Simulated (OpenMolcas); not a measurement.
# AlGeH4Cl (SMILES [Cl][AlH][GeH3]), step by step, part 2 of 3

OpenMolcas 26.06.

## Step 5: An energy scan at SC-NEVPT2(2,2)/ANO-R1 (sfX2C, RICD fitting, pt2 variant SC-NEVPT2) (run 4)

step4.input reads:

```
>>> COPY $CurrDir/step2.RasOrb $Project.RasOrb
>>> ForEach K in (1, 2, 3, 4, 5, 6, 7, 8, 9)

&gateway
 coord = $CurrDir/point$K.xyz
 basis = ANO-R1
 group = NoSym
 ricd

&seward

&rasscf
 fileorb = $Project.RasOrb
 spin = 1
 nactel = 2 0 0
 inactive = 32
 ras2 = 2
 orblisting = Nothing
 orbappear = Compact

&caspt2
 sc-nevpt2
 frozen = 19
>>> EndDo
```

Launch:

```
$ export MOLCAS_MEM=1860
$ pymolcas step4.input > step4.log
```

Log:

```text
--- Start Module: gateway ---

                                              &GATEWAY

                       available to each process: 1.9 GB of memory, 1 thread

++    Symmetry information:
      ---------------------

                    Character Table for C1

                             E
                    a        1  x, y, xy, Rz, z, xz, Ry, yz, Rx, I
--

++    Basis set information:
      ----------------------

      Basis set label: CL.ANO-R...4S3P1D.

      Electronic valence basis set:
      ------------------
      Associated Effective Charge  17.000000 au
      Associated Actual Charge     17.000000 au
      Nuclear Model: Finite nucleus - Gaussian distribution
        Gaussian exponent, Xi/bohr**(-2):  3.84638E+08

      Shell  nPrim  nBasis  Cartesian Spherical Contaminant
         s      17       4        X
         p      11       3        X
         d       7       1                 X

      Basis set label: AL.ANO-R...4S3P1D.

      Electronic valence basis set:
      ------------------
      Associated Effective Charge  13.000000 au
      Associated Actual Charge     13.000000 au
      Nuclear Model: Finite nucleus - Gaussian distribution
        Gaussian exponent, Xi/bohr**(-2):  4.43360E+08

      Shell  nPrim  nBasis  Cartesian Spherical Contaminant
         s      16       4        X
         p      11       3        X
         d       7       1                 X

      Basis set label: GE.ANO-R...5S4P3D1F.

      Electronic valence basis set:
      ------------------
      Associated Effective Charge  32.000000 au
      Associated Actual Charge     32.000000 au
      Nuclear Model: Finite nucleus - Gaussian distribution
        Gaussian exponent, Xi/bohr**(-2):  2.52356E+08

      Shell  nPrim  nBasis  Cartesian Spherical Contaminant
         s      20       5        X
         p      15       4        X
         d       9       3                 X
         f       6       1                 X

      Basis set label: H.ANO-R...2S1P.

      Electronic valence basis set:
      ------------------
      Associated Effective Charge   1.000000 au
      Associated Actual Charge      1.000000 au
      Nuclear Model: Finite nucleus - Gaussian distribution
        Gaussian exponent, Xi/bohr**(-2):  2.12482E+09

      Shell  nPrim  nBasis  Cartesian Spherical Contaminant
         s       7       2        X
         p       4       1        X
--

++    Molecular structure info:
      -------------------------

                    ************************************************
                    **** Cartesian Coordinates / bohr, angstrom ****
                    ************************************************

     Center  Label                x              y              z                     x              y              z
        1      CL1             -4.548119      -2.456687      -0.284689             -2.406761      -1.300023      -0.150651
        2      AL2             -0.629016      -2.055121       0.228183             -0.332861      -1.087523       0.120749
        3      GE3              0.946942       1.813759      -0.176311              0.501100       0.959800      -0.093300
        4      H4               0.892024      -4.544457       0.862186              0.472039      -2.404823       0.456249
        5      H5               0.426511       2.877108      -2.834400              0.225700       1.522500      -1.499900
        6      H6              -0.272121       3.640368       1.732501             -0.144000       1.926400       0.916800
        7      H7               3.824239       1.884624       0.251523              2.023700       0.997300       0.133100

                    ***************************************
                    *    InterNuclear Distances / bohr    *
                    ***************************************

               1 CL1           2 AL2           3 GE3           4 H4            5 H5            6 H6
    1 CL1      0.000000
    2 AL2      3.972866        0.000000
    3 GE3      6.960183        4.197081        0.000000
    4 H4       5.938793        2.985351        6.442702        0.000000
    5 H5       7.726406        5.900884        2.909810        8.304281        0.000000
    6 H6       7.715394        5.901605        2.909670        8.312884        4.682653        0.000000
    7 H7       9.446210        5.945890        2.909794        7.092522        4.696009        4.696392

               7 H7
    7 H7       0.000000

                    *******************************************
                    *    InterNuclear Distances / angstrom    *
                    *******************************************

               1 CL1           2 AL2           3 GE3           4 H4            5 H5            6 H6
    1 CL1      0.000000
    2 AL2      2.102350        0.000000
    3 GE3      3.683170        2.221000        0.000000
    4 H4       3.142674        1.579780        3.409331        0.000000
    5 H5       4.088638        3.122613        1.539805        4.394436        0.000000
    6 H6       4.082811        3.122995        1.539731        4.398989        2.477953        0.000000
    7 H7       4.998719        3.146430        1.539797        3.753201        2.485021        2.485223

               7 H7
    7 H7       0.000000

[... 138 lines left out ...]
                                         RASSCF iterations: Energy and convergence statistics
[... 23 lines left out ...]
      conf/sym  11     Coeff  Weight
[... 24 lines left out ...]
      Final state energy(ies):
[... 103 lines left out ...]
      Spin density orbitals for root   1 are written to the SPDORB.1 file
[... 93 lines left out ...]
      Reference energy:       -2802.7877372636
[... 16 lines left out ...]
      Total energy:           -2803.4630965195
[... 298 lines left out ...]
      Convergence after 10 iterations
[... 16 lines left out ...]
      Natural orbitals and occupation numbers for root  1
[... 23 lines left out ...]
::    RASSCF root number  1 Total energy:  -2802.80692313
[... 112 lines left out ...]
 ###    WARNING: User changed nr of frozen orbitals.                         ###
[... 84 lines left out ...]
      Total energy:           -2803.4772035577
[... 15 lines left out ...]
      Reference weight:           0.86150
[... 304 lines left out ...]
      Note: transformation to natural orbitals
[... 12 lines left out ...]
      *                                                    Final results                                                     *
[... 20 lines left out ...]
      Von Neumann Entropy (Root   1) =  0.10755
[... 157 lines left out ...]
      Imaginary shift                            0.00
[... 40 lines left out ...]
      Reference weight:           0.86160
[... 27 lines left out ...]
::    SC-NEVPT2 Root  1     Total energy:  -2803.47126192
[... 293 lines left out ...]
      printout of CI-coefficients larger than  0.05 for root  1
[... 12 lines left out ...]
++    Final optimization conditions:
[... 46 lines left out ...]
      Dipole Moment (debye):
[... 146 lines left out ...]
 Compute H0 matrices for state    1
[... 29 lines left out ...]
  FINAL SC-NEVPT2 RESULT:
[... 223 lines left out ...]
      Nuclear repulsion energy =  230.20230344
[... 91 lines left out ...]
      energy=   -2802.755604
[... 15 lines left out ...]
      RASSCF energy for state  1                  -2802.75560375
[... 112 lines left out ...]
      Natural orbitals for root   1 are written to the RASORB.1 file
[... 92 lines left out ...]
  FINAL PC-NEVPT2 RESULT:
[... 15 lines left out ...]
      Reference energy:       -2802.7556037472
[... 290 lines left out ...]
                                         RASSCF iterations: Energy and convergence statistics
[... 23 lines left out ...]
      conf/sym  11     Coeff  Weight
[... 24 lines left out ...]
      Final state energy(ies):
[... 103 lines left out ...]
      Spin density orbitals for root   1 are written to the SPDORB.1 file
[... 93 lines left out ...]
      Reference energy:       -2802.7320394418
[... 16 lines left out ...]
      Total energy:           -2803.3901827412
[... 298 lines left out ...]
      Convergence after 10 iterations
[... 16 lines left out ...]
      Natural orbitals and occupation numbers for root  1
[... 23 lines left out ...]
::    RASSCF root number  1 Total energy:  -2802.72163133
[... 112 lines left out ...]
 ###    WARNING: User changed nr of frozen orbitals.                         ###
[... 84 lines left out ...]
      Total energy:           -2803.3784383700
[... 15 lines left out ...]
      Reference weight:           0.86375
[... 304 lines left out ...]
      Note: transformation to natural orbitals
[... 12 lines left out ...]
      *                                                    Final results                                                     *
[... 20 lines left out ...]
      Von Neumann Entropy (Root   1) =  0.99155
[... 157 lines left out ...]
      Imaginary shift                            0.00
[... 40 lines left out ...]
      Reference weight:           0.86399
[... 27 lines left out ...]
::    SC-NEVPT2 Root  1     Total energy:  -2803.37496695
[... 293 lines left out ...]
      printout of CI-coefficients larger than  0.05 for root  1
[... 12 lines left out ...]
++    Final optimization conditions:
[... 46 lines left out ...]
      Dipole Moment (debye):
[... 29 lines left out ...]
      Natural Bond Order analysis for root number:  1

++    Natural Bond Order analysis
      ---------------------------
      Based on LoProp computed density
      -------------------------------------------------------------------------------------
      Atom A       Atom B       Bond Order
      -------------------------------------------------------------------------------------
      NBO located      1.016 non-bonded electrons on atom CL1
      NBO located      0.999 non-bonded electrons on atom CL1
      NBO located      0.999 non-bonded electrons on atom CL1
      NBO located      1.000 non-bonded electrons on atom CL1
      NBO located      1.000 non-bonded electrons on atom CL1
      NBO located      1.000 non-bonded electrons on atom CL1
      NBO located      1.000 non-bonded electrons on atom CL1
      NBO located      0.995 non-bonded electrons on atom AL2
      NBO located      0.998 non-bonded electrons on atom AL2
      NBO located      1.000 non-bonded electrons on atom AL2
      NBO located      1.000 non-bonded electrons on atom AL2
      NBO located      1.000 non-bonded electrons on atom AL2
      NBO located      0.996 non-bonded electrons on atom GE3
      NBO located      1.004 non-bonded electrons on atom GE3
      NBO located      1.004 non-bonded electrons on atom GE3
      NBO located      1.001 non-bonded electrons on atom GE3
      NBO located      0.999 non-bonded electrons on atom GE3
      NBO located      0.999 non-bonded electrons on atom GE3
      NBO located      1.000 non-bonded electrons on atom GE3
      NBO located      1.000 non-bonded electrons on atom GE3
      NBO located      1.000 non-bonded electrons on atom GE3
      NBO located      1.000 non-bonded electrons on atom GE3
      NBO located      1.000 non-bonded electrons on atom GE3
      NBO located      1.000 non-bonded electrons on atom GE3
      NBO located      1.000 non-bonded electrons on atom GE3
      NBO located      1.000 non-bonded electrons on atom GE3
      The remaining    8.629 electrons are to be considered as diffuse
--

--

      Average orbitals are written to the RASORB file
      Natural orbitals for root   1 are written to the RASORB.1 file
      Spin density orbitals for root   1 are written to the SPDORB.1 file

--- Stop Module: rasscf /rc=_RC_ALL_IS_WELL_ ---
--- Module rasscf spent 6 seconds ---

--- Start Module: caspt2 ---

                                              &CASPT2

                       available to each process: 1.9 GB of memory, 1 thread

 ###############################################################################
 ###    WARNING: User changed nr of frozen orbitals.                         ###
 ###############################################################################

++    Wave function specifications:
      -----------------------------

      Number of closed shell electrons          26
      Number of electrons in active shells       2
      Max number of holes in RAS1 space          0
      Max number of electrons in RAS3 space      0
      Number of inactive orbitals               13
      Number of active orbitals                  2
      Number of secondary orbitals              61
      Spin quantum number                      0.0
      State symmetry                             1
      Number of CSFs                             3
      Number of CASSCF root(s) available         1
      NEVPT2 state passed to geometry opt.       1
      A file JOBMIX will be created
      This is a CASSCF or RASSCF reference function
--

++    Orbital specifications:
      -----------------------

      Symmetry species                           1
                                                 a
      Frozen orbitals                           19
      Inactive orbitals                         13
      Active orbitals                            2
      Secondary orbitals                        61
      Deleted orbitals                           0
      Number of basis functions                 95
--

++    NEVPT2 specifications:
      ----------------------

      Type of calculation                        SS-NEVPT2
      Internal contraction for energies          partially and strongly contracted
                                                 (PC-NEVPT2 and SC-NEVPT2)
      Denominator threshold for SC-NEVPT2        1.00E-09
      Fock operator                              state-specific
      0th-order Hamiltonian                      DYALL
      IPEA shift                                 0.00
      Real shift                                 0.00
      Imaginary shift                            0.00
      The input orbitals will be transformed to quasi-canonical
--

--------------------------------------------------------------------------------
 Estimated memory requirements:
  POLY3 :                   250070
  RHS:                      617266
  SIGMA :                   594162
  PRPCTL:                        0
 Available workspace:    232485766

++ NEVPT2 computation for group   1

********************************************************************************
 Multi-State initialization phase begins for group   1
--------------------------------------------------------------------------------
********************************************************************************
 Compute H0 matrices for state    1
--------------------------------------------------------------------------------
--------------------------------------------------------------------------------
 H0 matrices have been computed.

********************************************************************************
  NEVPT2 EQUATION SOLUTION
--------------------------------------------------------------------------------

  Total nr of NEVPT2 parameters:
   Before reduction:      446975
   After  reduction:      437487

 Variance of |WF0>:       5.5477397704
-----------------------------------------------------------------------------------------------------------------------------

  FINAL PC-NEVPT2 RESULT:

      Reference energy:       -2802.7180669829
      E2 (Non-variational):      -0.6560474186
      E2 (Variational):          -0.6560474186
      Total energy:           -2803.3741144014
      Residual norm:              0.0000000000
      Reference weight:           0.86405

      Contributions to the PC-NEVPT2 correlation energy
      Active & Virtual Only:         -0.0000054027
      One Inactive Excited:          -0.0376721585
      Two Inactive Excited:          -0.6183698574

  FINAL SC-NEVPT2 RESULT:

      Reference energy:       -2802.7180669829
      E2 (Non-variational):      -0.6560469968
      E2 (Variational):          -0.6560469968
      Total energy:           -2803.3741139797
      Residual norm:              0.0000000000
      Reference weight:           0.86405

      Contributions to the SC-NEVPT2 correlation energy
      Active & Virtual only:         -0.0000054204
      One Inactive Excited:          -0.0376717301
      Two Inactive Excited:          -0.6183698463

   (Skip denominator check etc. with SC-NEVPT2 wavefunction)

   (Skipping property calculation,
    use PROP keyword to activate)
--

  Total SC-NEVPT2 energies:
::    SC-NEVPT2 Root  1     Total energy:  -2803.37411398

  A NEW JOBIPH FILE NAMED 'JOBMIX' IS PREPARED.
********************************************************************************
--- Stop Module: caspt2 /rc=_RC_ALL_IS_WELL_ ---
--- Module caspt2 spent 1 second ---

>>> END FOREACH

.##################.
.# Happy landing! #.
.##################.

    Timing: Wall=169.52 User=157.48 System=11.21
```

Wall time 2.8 min (1 thread of Intel Xeon Platinum 8259CL at 2.50GHz (Skylake/Cascade Lake), shared host); peak memory 0.16 GiB.

The scan, from its lowest point:

| Ge3–Al2 (Å) | energy (kJ/mol) |
| --- | --- |
| 2.221 | 36.9 |
| 2.467 | 0.0 |
| 2.714 | 15.5 |
| 3.084 | 75.4 |
| 3.578 | 160.1 |
| 4.195 | 228.4 |
| 4.935 | 259.3 |
| 5.922 | 268.3 |
| 7.402 | 270.6 |

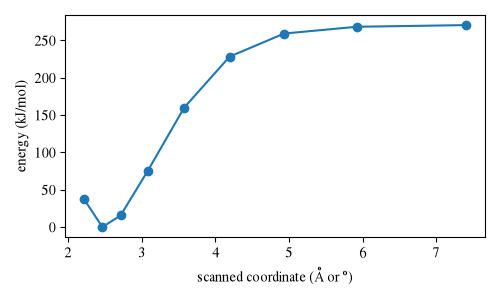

Energy along the scan.

(Part 2 of 3 ends here.)
